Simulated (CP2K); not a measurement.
# C2H5N (ethanimine) at AM1

Aim: the vertical ionisation energy of C2H5N (ethanimine) at AM1, from 2 runs. 

Program for the calculation: CP2K 2026.2.

1 further run of the same task is left out (set aside as unsound or not needed).

## 1. Starting point

The species is C2H5N (8 atoms), meant as a singlet with charge 0. As SMILES, `[H]/N=C\C`. The coordinates come from a PBE0-D4/def2-TZVP relaxation.

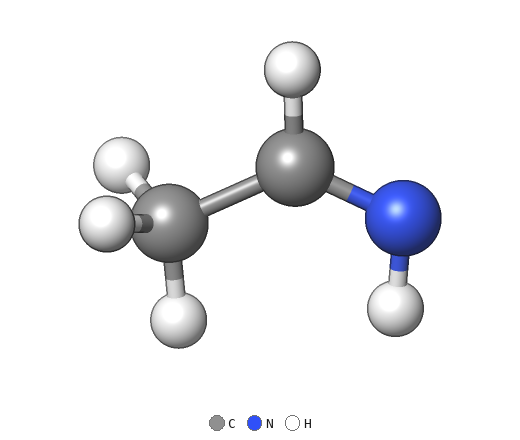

The structure, seen from a chosen angle (carbon grey, nitrogen blue, hydrogen white).

## 2. A single-point energy at AM1

Contents of qs.inp:

```
&GLOBAL
  PROJECT_NAME qs
  RUN_TYPE ENERGY
  PRINT_LEVEL MEDIUM
&END GLOBAL

&FORCE_EVAL
  METHOD Quickstep
  &DFT
    # Quickstep
    &QS
      METHOD AM1
      EPS_DEFAULT 1.0E-10
      &SE
        &COULOMB
          CUTOFF [angstrom] 50
          RC_RANGE [angstrom] 0
        &END COULOMB
        &EXCHANGE
          CUTOFF [angstrom] 50
          RC_RANGE [angstrom] 0
        &END EXCHANGE
      &END SE
    &END QS
    &POISSON
      PERIODIC NONE
      POISSON_SOLVER ANALYTIC
    &END POISSON
    # SCF settings
    &SCF
      SCF_GUESS ATOMIC
      EPS_SCF 1.0E-06
      MAX_SCF 40
      &OT
        MINIMIZER DIIS
        PRECONDITIONER FULL_ALL
      &END OT
      &OUTER_SCF
        EPS_SCF 1.0E-06
        MAX_SCF 5
      &END OUTER_SCF
    &END SCF
    &PRINT
      &MOMENTS
        PERIODIC F
        REFERENCE COM
        MAX_MOMENT 1
      &END MOMENTS
      &MO_CUBES
        NLUMO 1
        NHOMO -1
        WRITE_CUBE F
      &END MO_CUBES
      &HIRSHFELD OFF
      &END HIRSHFELD
    &END PRINT
  &END DFT
  # atoms, cell and kinds
  &SUBSYS
    # box in angstrom
    &CELL
      ABC 14.9 15.3 13.9
      PERIODIC NONE
    &END CELL
    &COORD
      C      6.864000     8.453350     6.972550
      C      7.998300     7.690450     7.572850
      N      8.033000     6.466450     7.882150
      H      7.166800     8.894250     6.017850
      H      5.992900     7.816050     6.808350
      H      6.578500     9.284250     7.624950
      H      8.907100     8.271150     7.765050
      H      7.141000     6.015750     7.664650
    &END COORD
  &END SUBSYS
&END FORCE_EVAL
```

Started as:

```sh
$ OMP_NUM_THREADS=1 cp2k.psmp qs.inp > qs.out
```

Standard output:

```text
CP2K| version string:                                       CP2K version 2026.2
[...]
 GLOBAL| Method name                                                        CP2K
[...]
 GLOBAL| Run type                                                         ENERGY
[...]
                             - Atoms:                                          8
[...]
                             - Spherical basis functions:                     17
[...]
 Number of electrons:                                                         18
[...]
     1 OT DIIS     0.15E+00    0.0     0.45412526       -15.3970059754 -1.54E+01
[...]
     7 OT DIIS     0.15E+00    0.0     0.00000058       -19.5357394918 -4.99E-11
  *** SCF run converged in     7 steps ***
  Core-core repulsion energy [eV]:                            924.60475112270899
  Core Hamiltonian energy [eV]:                              -827.55975614886302
  Two-electron integral energy [eV]:                        -1257.27900241242241
  Electronic energy [eV]:                                   -1456.19925735507422
  Total energy [eV]:                                         -531.59450623236535
  Atomic reference energy [eV]:                               532.03937366385298
  Heat of formation [kcal/mol]:                                10.25888749548590
[...]
 SE_DIPOLE| Moment [Debye]          1.34606925      -1.53347935       0.86462448
 SE_DIPOLE| Derivative [a.u.]       0.00000000       0.00000000       0.00000000
 *** WARNING in qs_scf_post_se.F:140 :: Printing of MO cube files not ***
 *** implemented for Semi-Empirical method.                           ***
 ENERGY| Total FORCE_EVAL ( QS ) energy [hartree]            -19.535739491774624
[...]
```

Wall time 0.62 s (1 thread of Arm Neoverse V1, shared host).

## 3. The doublet cation, same level

Contents of calc.inp:

```
&GLOBAL
 PROJECT_NAME calc
 RUN_TYPE ENERGY
 PRINT_LEVEL MEDIUM
&END GLOBAL

&FORCE_EVAL
 METHOD QS
 &DFT
  CHARGE 1
  MULTIPLICITY 2
  LSD T
  &QS
   METHOD AM1
   EPS_DEFAULT 1.0E-10
   &SE
    &COULOMB
     CUTOFF [angstrom] 50
     RC_RANGE [angstrom] 0
    &END COULOMB
    &EXCHANGE
     CUTOFF [angstrom] 50
     RC_RANGE [angstrom] 0
    &END EXCHANGE
   &END SE
  &END QS
  &POISSON
   PERIODIC NONE
   POISSON_SOLVER ANALYTIC
  &END POISSON
  &SCF
   SCF_GUESS ATOMIC
   EPS_SCF 1.0E-06
   MAX_SCF 40
   &OT
    MINIMIZER DIIS
    PRECONDITIONER FULL_ALL
   &END OT
   &OUTER_SCF
    EPS_SCF 1.0E-06
    MAX_SCF 5
   &END OUTER_SCF
  &END SCF
  &PRINT
   &MOMENTS
    PERIODIC F
    REFERENCE COM
    MAX_MOMENT 1
   &END MOMENTS
   &MO_CUBES
    NLUMO 1
    NHOMO -1
    WRITE_CUBE F
   &END MO_CUBES
   &HIRSHFELD OFF
   &END HIRSHFELD
  &END PRINT
 &END DFT
 &SUBSYS
  &CELL
   ABC 14.9 15.3 13.9
   PERIODIC NONE
  &END CELL
  &COORD
   C      6.864000     8.453350     6.972550
   C      7.998300     7.690450     7.572850
   N      8.033000     6.466450     7.882150
   H      7.166800     8.894250     6.017850
   H      5.992900     7.816050     6.808350
   H      6.578500     9.284250     7.624950
   H      8.907100     8.271150     7.765050
   H      7.141000     6.015750     7.664650
  &END COORD
 &END SUBSYS
&END FORCE_EVAL
```

Started as:

```sh
$ OMP_NUM_THREADS=1 cp2k.psmp -i calc.inp -o calc.out
```

Standard output:

```text
CP2K| version string:                                       CP2K version 2026.2
[...]
 GLOBAL| Method name                                                        CP2K
[...]
 GLOBAL| Run type                                                         ENERGY
[...]
                             - Atoms:                                          8
[...]
                             - Spherical basis functions:                     17
[...]
 Number of electrons:                                                          9
[...]
     1 OT DIIS     0.15E+00    0.0     0.22836342       -14.9529191154 -1.50E+01
[...]
    20 OT DIIS     0.15E+00    0.0     0.00000073       -19.1639660055 -1.11E-09
  *** SCF run converged in    20 steps ***
  Core-core repulsion energy [eV]:                            924.60475112270899
  Core Hamiltonian energy [eV]:                              -795.71898897336689
  Two-electron integral energy [eV]:                        -1300.72759467969217
  Electronic energy [eV]:                                   -1446.08278631321286
  Total energy [eV]:                                         -521.47803519050399
  Atomic reference energy [eV]:                               532.03937366385298
  Heat of formation [kcal/mol]:                               243.55027032998231
[...]
 SE_DIPOLE| Moment [Debye]          0.25100220       0.25794366       0.02953046
 SE_DIPOLE| Derivative [a.u.]       0.00000000       0.00000000       0.00000000
 *** WARNING in qs_scf_post_se.F:140 :: Printing of MO cube files not ***
 *** implemented for Semi-Empirical method.                           ***
 ENERGY| Total FORCE_EVAL ( QS ) energy [hartree]            -19.163966005531151
[...]
```

Wall time 1.2 s (1 thread of Arm Neoverse V1, shared host).

## 4. What came out

At AM1:

| quantity | value |
| --- | --- |
| singlet C2H5N: total energy | -19.53574 Eh |
| singlet C2H5N: dipole moment | 2.22 D |
| singlet C2H5N: heat of formation | 10.3 kcal/mol |
| doublet cation: total energy | -19.16397 Eh |
| doublet cation: heat of formation | 243.6 kcal/mol |
| vertical ionisation energy (to the doublet cation) | 10.116 eV |

What this shows: The vertical ionisation energy comes to 10.12 eV (233 kcal/mol).
